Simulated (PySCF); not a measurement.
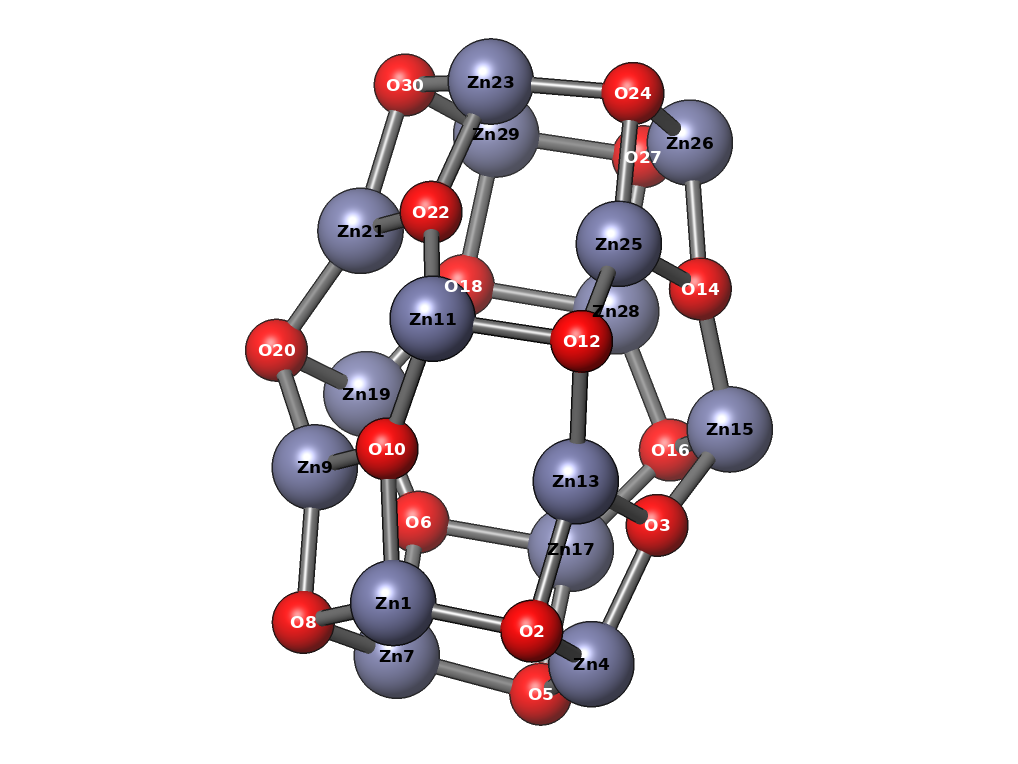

The computed structure is the end point of a GFN2-xTB optimisation. No frequency run is at hand to confirm it as a minimum. Properties computed with delta-SCF UKS SCAN, pcX-2 on the ionised atom, pcseg-1 elsewhere, spin-free X2C (atomic blocks) (PySCF 2.14.0).

Give the core-electron binding energies (to vacuum) of O5 1s.

```
atom  level  binding energy (eV)
  O5     1s                535.7
```

The geometry is semi-empirical. Around Zn such bond lengths and angles can be off by a tenth of an ångström or more and by several degrees, and values that hang on the shape move with them.

Timing: the PySCF run behind this (30 atoms in its input) took 93 s of wall time on 4 threads of Arm Neoverse V1, with a peak memory of 2.1 GiB. The host was shared with other jobs, which can slow a run.
